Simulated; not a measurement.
# Nudged elastic band of C3H8Si2 (part 1 of 2)

C3H8Si2, computed with RKS BHLYP-D4/def2-SVP.

The run did not end well. It belongs to a series of runs on one base structure; here: band between the two ends.

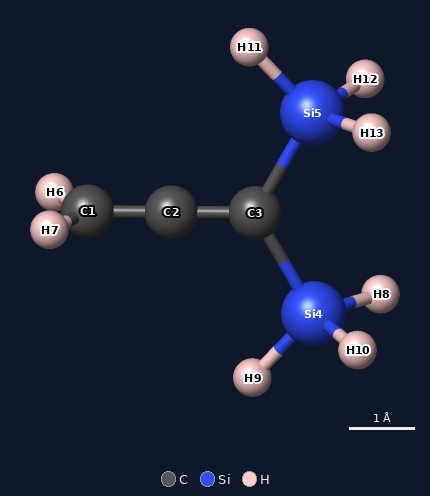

The input geometry (ball-and-stick view, seen at a tilt; atoms are numbered from 1 in the order of the input). Bond lengths as drawn: C–C 1.30 Å, C–H 1.09 Å, C–Si 1.87 Å and H–Si 1.48 Å.

### What the run reported

- outcome: not converged
- highest image above the start (band not converged): 3.957 eV
- highest image above the end: 3.479 eV
- hardware: 2 threads of Arm Neoverse V2, 24 GiB of memory available, shared host
- wall time: 16 min (CPU time 31 min)
- peak memory: 0.28 GiB

### What went wrong

The run did not converge: “NEB band did not converge after 39 iterations: max|band force component| = 6.39e-1 eV/Å (threshold 3.0e-2); raise `neb.max_iterations` in a new run, which can start from the last band evaluated (`neb.initial_path`, with `crystal.atoms` and `neb.final_atoms` set to its first and last images), add images, or start from endpoints closer to local minima …” Its last values aren't those of a finished run.

### Input file
```yaml
crystal:
  periodic: [false, false, false]
  atoms:
    - { symbol: C, position_ang: [-1.064252, 2.007308, -1.011189] }
    - { symbol: C, position_ang: [-0.506405, 0.957029, -0.480581] }
    - { symbol: C, position_ang: [0.051178, -0.094858, 0.048841] }
    - { symbol: Si, position_ang: [0.278065, -0.158736, 1.908443] }
    - { symbol: Si, position_ang: [0.596364, -1.489825, -1.0783] }
    - { symbol: H, position_ang: [-2.139823, 2.054884, -1.154805] }
    - { symbol: H, position_ang: [-0.46643, 2.859094, -1.322245] }
    - { symbol: H, position_ang: [-0.286846, -1.422465, 2.43999] }
    - { symbol: H, position_ang: [-0.398042, 0.997226, 2.535536] }
    - { symbol: H, position_ang: [1.722271, -0.132302, 2.242528] }
    - { symbol: H, position_ang: [0.401551, -1.096361, -2.490253] }
    - { symbol: H, position_ang: [-0.192325, -2.710937, -0.786974] }
    - { symbol: H, position_ang: [2.024995, -1.804857, -0.836192] }
basis:
  gaussian: { orbitals: def2-SVP }
hamiltonian:
  xc: { name: BHLYP }
  dispersion: d4
neb:
  order_check: false
  images: 9
  f_tol: 0.03
  max_iterations: 39
  optimiser: lbfgs
  climbing: immediate
  final_atoms:
    - { symbol: C, position_ang: [-0.8009614, 1.85189398, -0.71399943] }
    - { symbol: C, position_ang: [-0.39544985, 0.95925962, 0.17089847] }
    - { symbol: C, position_ang: [-0.42865673, -0.5445396, 0.30544781] }
    - { symbol: Si, position_ang: [0.39407259, 0.3959874, 1.70756875] }
    - { symbol: Si, position_ang: [0.55905538, -1.56228419, -0.90625809] }
    - { symbol: H, position_ang: [-0.63165134, 2.91406206, -0.56576663] }
    - { symbol: H, position_ang: [-1.3225589, 1.55869282, -1.62344501] }
    - { symbol: H, position_ang: [-1.40988243, -0.97200201, 0.5289974] }
    - { symbol: H, position_ang: [-0.32230245, 0.5266905, 2.98693435] }
    - { symbol: H, position_ang: [1.85967073, 0.36190097, 1.84190274] }
    - { symbol: H, position_ang: [-0.05854125, -1.55301094, -2.25659793] }
    - { symbol: H, position_ang: [0.64969835, -2.96901017, -0.44360851] }
    - { symbol: H, position_ang: [1.9278083, -1.00244043, -1.01727491] }
  initial_path:
    images:
      - { positions_ang: [[-1.064252, 2.007308, -1.011189], [-0.506405, 0.957029, -0.480581], [0.051178, -0.094858, 0.048841], [0.278065, -0.158736, 1.908443], [0.596364, -1.489825, -1.0783], [-2.139823, 2.054884, -1.154805], [-0.46643, 2.859094, -1.322245], [-0.286846, -1.422465, 2.43999], [-0.398042, 0.997226, 2.535536], [1.722271, -0.132302, 2.242528], [0.401551, -1.096361, -2.490253], [-0.192325, -2.710937, -0.786974], [2.024995, -1.804857, -0.836192]] }
      - { positions_ang: [[-1.06676649, 1.98774845, -0.98914372], [-0.51311149, 0.94869885, -0.46361011], [0.04494783, -0.09894679, 0.06069235], [0.29853418, -0.18150906, 1.90607633], [0.61128296, -1.48832584, -1.04625036], [-2.08693309, 2.14741475, -0.99420722], [-0.54392343, 2.74562493, -1.43975222], [-0.35249387, -1.29699669, 2.17474435], [-0.39054839, 0.96306573, 2.56707213], [1.72908919, -0.15346618, 2.24543749], [0.42789952, -1.11017619, -2.45751252], [-0.1684341, -2.71119629, -0.75276625], [2.03075818, -1.78673566, -0.79598126]] }
      - { positions_ang: [[-1.06928098, 1.96818889, -0.96709845], [-0.51981798, 0.9403687, -0.44663923], [0.03871766, -0.10303557, 0.0725437], [0.31900336, -0.20428212, 1.90370967], [0.62620192, -1.48682668, -1.01420072], [-2.03404317, 2.2399455, -0.83360943], [-0.62141687, 2.63215585, -1.55725943], [-0.41814175, -1.17152838, 1.90949869], [-0.38305478, 0.92890545, 2.59860826], [1.73590738, -0.17463036, 2.24834698], [0.45424805, -1.12399138, -2.42477203], [-0.1445432, -2.71145558, -0.71855849], [2.03652136, -1.76861433, -0.75577052]] }
      - { positions_ang: [[-1.07179548, 1.94862934, -0.94505317], [-0.52652447, 0.93203855, -0.42966834], [0.03248749, -0.10712436, 0.08439505], [0.33947255, -0.22705518, 1.901343], [0.64112088, -1.48532751, -0.98215108], [-1.98115326, 2.33247625, -0.67301165], [-0.6989103, 2.51868678, -1.67476665], [-0.48378962, -1.04606006, 1.64425304], [-0.37556117, 0.89474518, 2.63014439], [1.74272557, -0.19579454, 2.25125647], [0.48059657, -1.13780657, -2.39203155], [-0.1206523, -2.71171487, -0.68435074], [2.04228455, -1.75049299, -0.71555978]] }
      - { positions_ang: [[-1.07430997, 1.92906978, -0.92300789], [-0.53323096, 0.92370841, -0.41269745], [0.02625732, -0.11121314, 0.09624641], [0.35994173, -0.24982825, 1.89897634], [0.65603983, -1.48382835, -0.95010144], [-1.92826335, 2.425007, -0.51241387], [-0.77640373, 2.4052177, -1.79227386], [-0.5494375, -0.92059175, 1.37900738], [-0.36806756, 0.8605849, 2.66168052], [1.74954376, -0.21695872, 2.25416595], [0.5069451, -1.15162177, -2.35929106], [-0.0967614, -2.71197416, -0.65014298], [2.04804773, -1.73237166, -0.67534904]] }
      - { positions_ang: [[-1.07682446, 1.90951023, -0.90096262], [-0.53993745, 0.91537826, -0.39572657], [0.02002714, -0.11530193, 0.10809776], [0.38041091, -0.27260131, 1.89660967], [0.67095879, -1.48232919, -0.91805181], [-1.87537343, 2.51753776, -0.35181609], [-0.85389716, 2.29174863, -1.90978108], [-0.61508537, -0.79512344, 1.11376173], [-0.36057395, 0.82642463, 2.69321665], [1.75636194, -0.2381229, 2.25707544], [0.53329362, -1.16543696, -2.32655058], [-0.0728705, -2.71223345, -0.61593523], [2.05381091, -1.71425032, -0.63513829]] }
      - { positions_ang: [[-1.02165185, 1.89798698, -0.86356998], [-0.51103993, 0.92415453, -0.28240156], [-0.06970963, -0.20114946, 0.14756777], [0.38314325, -0.13888357, 1.85880149], [0.64857811, -1.49832019, -0.91569306], [-1.62662901, 2.59684262, -0.3946062], [-0.94762951, 2.14513747, -1.85251386], [-0.77404478, -0.83049915, 0.99680886], [-0.35291965, 0.7664778, 2.75196019], [1.7770237, -0.11811813, 2.1740409], [0.41492665, -1.24295175, -2.31256005], [0.07164327, -2.7635888, -0.58146989], [2.02861039, -1.57188834, -0.71156562]] }
      - { positions_ang: [[-0.96647923, 1.88646373, -0.82617734], [-0.48214241, 0.9329308, -0.16907655], [-0.15944641, -0.286997, 0.18703778], [0.38587558, -0.00516583, 1.8209933], [0.62619743, -1.51431119, -0.91333432], [-1.3778846, 2.67614748, -0.4373963], [-1.04136186, 1.9985263, -1.79524665], [-0.9330042, -0.86587487, 0.879856], [-0.34526535, 0.70653098, 2.81070373], [1.79768546, 0.00188665, 2.09100636], [0.29655967, -1.32046655, -2.29856952], [0.21615704, -2.81494414, -0.54700454], [2.00340987, -1.42952636, -0.78799294]] }
      - { positions_ang: [[-0.91130662, 1.87494048, -0.78878471], [-0.45324489, 0.94170707, -0.05575155], [-0.24918318, -0.37284453, 0.22650779], [0.38860792, 0.12855192, 1.78318512], [0.60381675, -1.53030219, -0.91097557], [-1.12914018, 2.75545234, -0.48018641], [-1.1350942, 1.85191514, -1.73797944], [-1.09196361, -0.90125058, 0.76290313], [-0.33761105, 0.64658415, 2.86944727], [1.81834722, 0.12189142, 2.00797182], [0.1781927, -1.39798135, -2.28457899], [0.36067081, -2.86629948, -0.5125392], [1.97820934, -1.28716439, -0.86442026]] }
      - { positions_ang: [[-0.85613401, 1.86341723, -0.75139207], [-0.42434737, 0.95048335, 0.05757346], [-0.33891996, -0.45869207, 0.2659778], [0.39134026, 0.26226966, 1.74537693], [0.58143606, -1.54629319, -0.90861683], [-0.88039576, 2.8347572, -0.52297652], [-1.22882655, 1.70530398, -1.68071222], [-1.25092302, -0.93662629, 0.64595027], [-0.32995675, 0.58663732, 2.92819081], [1.83900898, 0.24189619, 1.92493728], [0.05982572, -1.47549614, -2.27058846], [0.50518458, -2.91765482, -0.47807385], [1.95300882, -1.14480241, -0.94084759]] }
      - { positions_ang: [[-0.8009614, 1.85189398, -0.71399943], [-0.39544985, 0.95925962, 0.17089847], [-0.42865673, -0.5445396, 0.30544781], [0.39407259, 0.3959874, 1.70756875], [0.55905538, -1.56228419, -0.90625809], [-0.63165134, 2.91406206, -0.56576663], [-1.3225589, 1.55869282, -1.62344501], [-1.40988243, -0.97200201, 0.5289974], [-0.32230245, 0.5266905, 2.98693435], [1.85967073, 0.36190097, 1.84190274], [-0.05854125, -1.55301094, -2.25659793], [0.64969835, -2.96901017, -0.44360851], [1.9278083, -1.00244043, -1.01727491]] }
```

Launched with:
```bash
dft run input.yaml --threads 2 --pin off --max-ram 3072MiB --backend cpu --events-out ev --progress --plain --runs-dir out
```

### The program's output
```
Engine: dft, aarch64-unknown-linux-gnu
Functional definition: BHLYP
  parameter a = 0.5
  exchange = (1 - a)*b88_x + a*exact_x
  correlation = lyp_c
1285 factors; integrals over basis functions are off by at most 4.6e-4 eV
mean field evaluation 1: about -18982.3188 eV, gradient 3.4e1 eV
mean field evaluation 2: about -18983.6816 eV, gradient 2.6e1 eV
mean field evaluation 4: about -18985.4851 eV, gradient 1.8e0 eV
mean field evaluation 8: about -18985.5278 eV, gradient 9.1e-2 eV
mean field evaluation 16: about -18985.5278 eV, gradient 4.2e-5 eV
mean field -18985.52777997 eV, -697.7052770610 hartree, gradient 4.2e-5 eV, S^2 0.000000; 0 other end points of the search recorded, 0 dependent functions left out
the calculation of the forces begins
reference -18985.52799785 eV, -697.7052850677 hartree; 27, 27 occupied and 91, 91 virtual orbitals, 1285 factors
1285 factors; integrals over basis functions are off by at most 1.2e-3 eV
mean field evaluation 32: about -18985.0338 eV, gradient 2.8e-5 eV
mean field -18985.03380155 eV, -697.6871236890 hartree, gradient 2.8e-5 eV, S^2 0.000000; 0 other end points of the search recorded, 0 dependent functions left out
[... from here on the field's lines of each further geometry are left out, up to the last ...]
NEB iter   1: max|band force component| = 8.616e0 eV/Å  barrier→ = 5.3239 eV  barrier← = 4.8463 eV  CI = image 7  Δτ_max = 0.1557 Å  (309 SCF iters)
NEB iter   2: max|band force component| = 5.579e0 eV/Å  barrier→ = 4.6522 eV  barrier← = 4.1745 eV  CI = image 6  Δτ_max = 0.0948 Å  (293 SCF iters)
NEB iter   3: max|band force component| = 9.570e0 eV/Å  barrier→ = 4.4934 eV  barrier← = 4.0157 eV  CI = image 6  Δτ_max = 0.1727 Å  (297 SCF iters)
NEB iter   4: max|band force component| = 2.113e1 eV/Å  barrier→ = 5.7305 eV  barrier← = 5.2528 eV  CI = image 5  Δτ_max = 0.2000 Å  (305 SCF iters)
NEB iter   5: max|band force component| = 9.287e0 eV/Å  barrier→ = 4.3355 eV  barrier← = 3.8578 eV  CI = image 6  Δτ_max = 0.1696 Å  (303 SCF iters)
NEB iter   6: max|band force component| = 1.628e1 eV/Å  barrier→ = 4.2968 eV  barrier← = 3.8191 eV  CI = image 6  Δτ_max = 0.1010 Å  (305 SCF iters)
NEB iter   7: max|band force component| = 3.265e0 eV/Å  barrier→ = 4.2812 eV  barrier← = 3.8035 eV  CI = image 6  Δτ_max = 0.0192 Å  (287 SCF iters)
NEB iter   8: max|band force component| = 2.143e0 eV/Å  barrier→ = 4.2637 eV  barrier← = 3.7860 eV  CI = image 6  Δτ_max = 0.0960 Å  (253 SCF iters)
NEB iter   9: max|band force component| = 3.590e0 eV/Å  barrier→ = 4.1609 eV  barrier← = 3.6832 eV  CI = image 6  Δτ_max = 0.0672 Å  (298 SCF iters)
NEB iter  10: max|band force component| = 3.518e0 eV/Å  barrier→ = 4.1425 eV  barrier← = 3.6649 eV  CI = image 6  Δτ_max = 0.0202 Å  (285 SCF iters)
NEB iter  11: max|band force component| = 1.212e0 eV/Å  barrier→ = 4.1347 eV  barrier← = 3.6570 eV  CI = image 6  Δτ_max = 0.0109 Å  (268 SCF iters)
NEB iter  12: max|band force component| = 8.901e-1 eV/Å  barrier→ = 4.1215 eV  barrier← = 3.6438 eV  CI = image 6  Δτ_max = 0.0323 Å  (264 SCF iters)
NEB iter  13: max|band force component| = 2.704e0 eV/Å  barrier→ = 4.0749 eV  barrier← = 3.5972 eV  CI = image 6  Δτ_max = 0.0492 Å  (289 SCF iters)
NEB iter  14: max|band force component| = 5.061e0 eV/Å  barrier→ = 4.0618 eV  barrier← = 3.5841 eV  CI = image 6  Δτ_max = 0.0281 Å  (275 SCF iters)
NEB iter  15: max|band force component| = 5.437e-1 eV/Å  barrier→ = 4.0616 eV  barrier← = 3.5839 eV  CI = image 6  Δτ_max = 0.0038 Å  (260 SCF iters)
NEB iter  16: max|band force component| = 5.227e-1 eV/Å  barrier→ = 4.0556 eV  barrier← = 3.5779 eV  CI = image 6  Δτ_max = 0.0578 Å  (232 SCF iters)
NEB iter  17: max|band force component| = 2.621e0 eV/Å  barrier→ = 3.9838 eV  barrier← = 3.5062 eV  CI = image 6  Δτ_max = 0.0486 Å  (297 SCF iters)
NEB iter  18: max|band force component| = 5.551e0 eV/Å  barrier→ = 3.9816 eV  barrier← = 3.5039 eV  CI = image 6  Δτ_max = 0.0299 Å  (270 SCF iters)
NEB iter  19: max|band force component| = 5.717e-1 eV/Å  barrier→ = 3.9817 eV  barrier← = 3.5040 eV  CI = image 6  Δτ_max = 0.0038 Å  (264 SCF iters)
NEB iter  20: max|band force component| = 5.175e-1 eV/Å  barrier→ = 3.9809 eV  barrier← = 3.5033 eV  CI = image 6  Δτ_max = 0.0679 Å  (228 SCF iters)
NEB iter  21: max|band force component| = 2.564e0 eV/Å  barrier→ = 3.9850 eV  barrier← = 3.5073 eV  CI = image 6  Δτ_max = 0.0467 Å  (301 SCF iters)
NEB iter  22: max|band force component| = 4.711e0 eV/Å  barrier→ = 3.9884 eV  barrier← = 3.5107 eV  CI = image 6  Δτ_max = 0.0262 Å  (281 SCF iters)
NEB iter  23: max|band force component| = 5.683e-1 eV/Å  barrier→ = 3.9878 eV  barrier← = 3.5102 eV  CI = image 6  Δτ_max = 0.0040 Å  (265 SCF iters)
NEB iter  24: max|band force component| = 5.206e-1 eV/Å  barrier→ = 3.9891 eV  barrier← = 3.5115 eV  CI = image 6  Δτ_max = 0.0440 Å  (230 SCF iters)
NEB iter  25: max|band force component| = 1.741e0 eV/Å  barrier→ = 4.0031 eV  barrier← = 3.5254 eV  CI = image 6  Δτ_max = 0.0317 Å  (291 SCF iters)
NEB iter  26: max|band force component| = 3.897e0 eV/Å  barrier→ = 4.0027 eV  barrier← = 3.5250 eV  CI = image 6  Δτ_max = 0.0183 Å  (280 SCF iters)
NEB iter  27: max|band force component| = 7.707e-1 eV/Å  barrier→ = 4.0026 eV  barrier← = 3.5250 eV  CI = image 6  Δτ_max = 0.0050 Å  (255 SCF iters)
NEB iter  28: max|band force component| = 4.821e-1 eV/Å  barrier→ = 4.0022 eV  barrier← = 3.5245 eV  CI = image 6  Δτ_max = 0.0362 Å  (237 SCF iters)
NEB iter  29: max|band force component| = 1.787e0 eV/Å  barrier→ = 3.9961 eV  barrier← = 3.5185 eV  CI = image 6  Δτ_max = 0.0320 Å  (282 SCF iters)
NEB iter  30: max|band force component| = 3.296e0 eV/Å  barrier→ = 3.9914 eV  barrier← = 3.5137 eV  CI = image 6  Δτ_max = 0.0581 Å  (280 SCF iters)
NEB iter  31: max|band force component| = 6.448e0 eV/Å  barrier→ = 3.9862 eV  barrier← = 3.5085 eV  CI = image 6  Δτ_max = 0.0366 Å  (267 SCF iters)
NEB iter  32: max|band force component| = 5.634e-1 eV/Å  barrier→ = 3.9874 eV  barrier← = 3.5097 eV  CI = image 6  Δτ_max = 0.0037 Å  (263 SCF iters)
NEB iter  33: max|band force component| = 5.673e-1 eV/Å  barrier→ = 3.9854 eV  barrier← = 3.5077 eV  CI = image 6  Δτ_max = 0.0100 Å  (224 SCF iters)
NEB iter  34: max|band force component| = 5.780e-1 eV/Å  barrier→ = 3.9797 eV  barrier← = 3.5020 eV  CI = image 6  Δτ_max = 0.0102 Å  (238 SCF iters)
NEB iter  35: max|band force component| = 5.893e-1 eV/Å  barrier→ = 3.9738 eV  barrier← = 3.4961 eV  CI = image 6  Δτ_max = 0.0105 Å  (237 SCF iters)
NEB iter  36: max|band force component| = 7.902e-1 eV/Å  barrier→ = 3.9679 eV  barrier← = 3.4902 eV  CI = image 6  Δτ_max = 0.0139 Å  (245 SCF iters)
NEB iter  37: max|band force component| = 1.474e0 eV/Å  barrier→ = 3.9620 eV  barrier← = 3.4844 eV  CI = image 6  Δτ_max = 0.0262 Å  (257 SCF iters)
NEB iter  38: max|band force component| = 2.957e0 eV/Å  barrier→ = 3.9564 eV  barrier← = 3.4788 eV  CI = image 6  Δτ_max = 0.0139 Å  (258 SCF iters)
the calculation of the forces begins
reference -18984.11526251 eV, -697.6533680018 hartree; 27, 27 occupied and 91, 91 virtual orbitals, 1285 factors
these checks for a lower state are left out or cut short: starts, cluster_reference, orbital_swaps, neighbouring_geometries, increment
1285 factors; integrals over basis functions are off by at most 1.1e-3 eV
mean field -18984.92579903 eV, -697.6831546696 hartree, gradient 2.5e-5 eV, S^2 0.000000; 0 other end points of the search recorded, 0 dependent functions left out
the calculation of the forces begins
reference -18984.92600447 eV, -697.6831622193 hartree; 27, 27 occupied and 91, 91 virtual orbitals, 1285 factors
NEB iter  39: max|band force component| = 6.385e-1 eV/Å  barrier→ = 3.9566 eV  barrier← = 3.4790 eV  CI = image 6  Δτ_max = 0.0065 Å  (237 SCF iters)
```

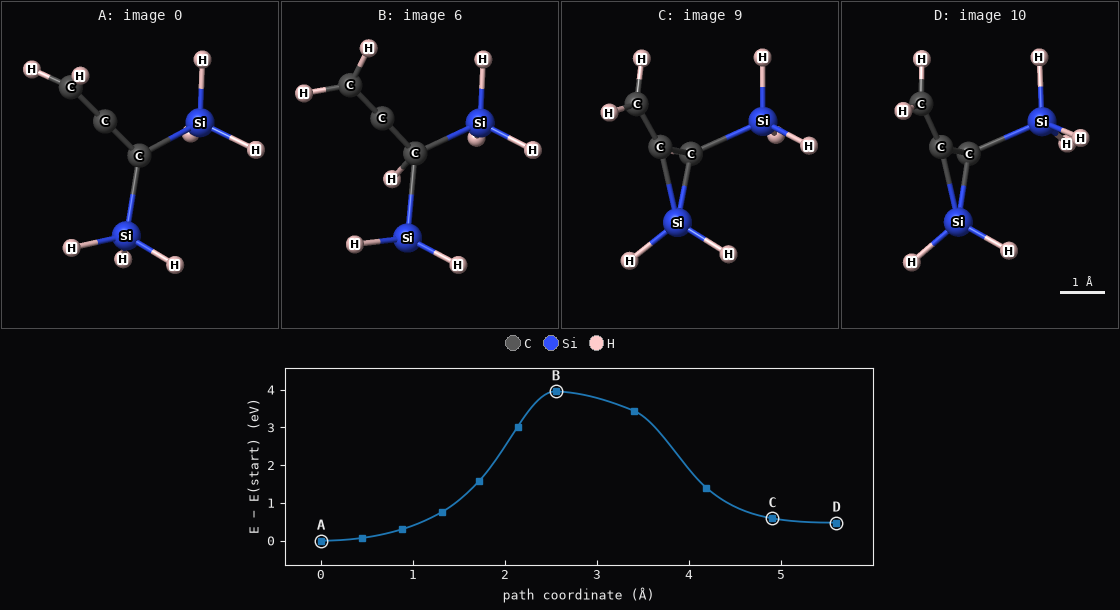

Images of the last band (counted from 0; ball-and-stick, seen at a tilt) above the energy along the path; the line is a cubic interpolation that uses the forces. The highest image is number 6, 3.957 eV above the start and 3.479 eV above the end (the climbing image); the end lies 0.478 eV above the start. The path is 5.60 Å long. The band had not converged after 39 iterations.
